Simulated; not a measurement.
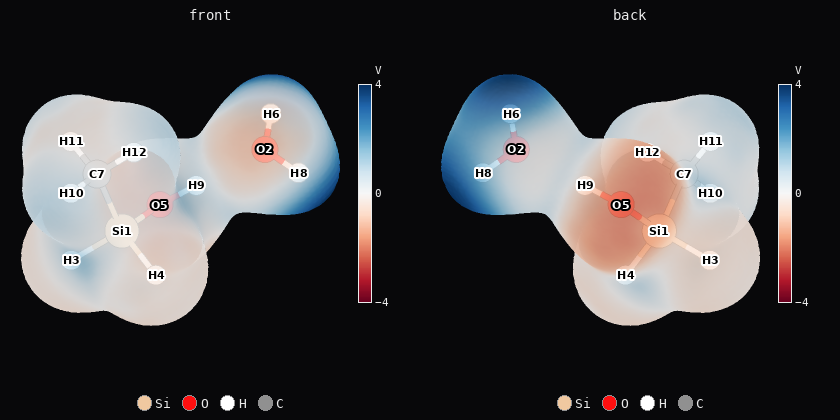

The picture shows: CH₆OSi···H₂O. The electrostatic potential painted on the density surface at 0.004 e/bohr³, seen from the front and from behind; the colour scale runs from red (negative) to blue (positive).

The product side of a reaction path; geometry: PBE0-D4/def2-TZVP.

Computed with RKS PBE0-D4/def2-TZVPP.

```yaml
atoms:
  - { symbol: Si, position_ang: [0.0472, -1.1184, -0.7018] }
  - { symbol: O, position_ang: [1.3025, 2.2351, 0.7031] }
  - { symbol: H, position_ang: [-0.2514, -1.9143, -1.9209] }
  - { symbol: H, position_ang: [1.1648, -1.7846, 0.0339] }
  - { symbol: O, position_ang: [0.4919, 0.3686, -1.2333] }
  - { symbol: H, position_ang: [0.9291, 3.1098, 0.5687] }
  - { symbol: C, position_ang: [-1.4449, -1.0721, 0.4183] }
  - { symbol: H, position_ang: [2.2544, 2.3592, 0.7354] }
  - { symbol: H, position_ang: [0.7693, 1.0134, -0.5633] }
  - { symbol: H, position_ang: [-1.7223, -2.0835, 0.7291] }
  - { symbol: H, position_ang: [-2.3025, -0.6241, -0.0892] }
  - { symbol: H, position_ang: [-1.2381, -0.4892, 1.3198] }
```

Describe the electrostatic potential map.

The most negative region (about −2.0 V) lies over O5, the most positive (about +3.8 V) over H6 and H8. O5 is a likely acceptor of a hydrogen bond.

The PBE0-D4/def2-TZVPP run behind this (12 atoms in its input) took 3.8 s (wall time) on 4 threads of Intel Xeon at 2.5 GHz. Launch command: `dft run in.yaml --threads 4 --pin off --events-out ev --progress --plain --max-ram 9574MiB`. The host was shared, and the program was a development build.
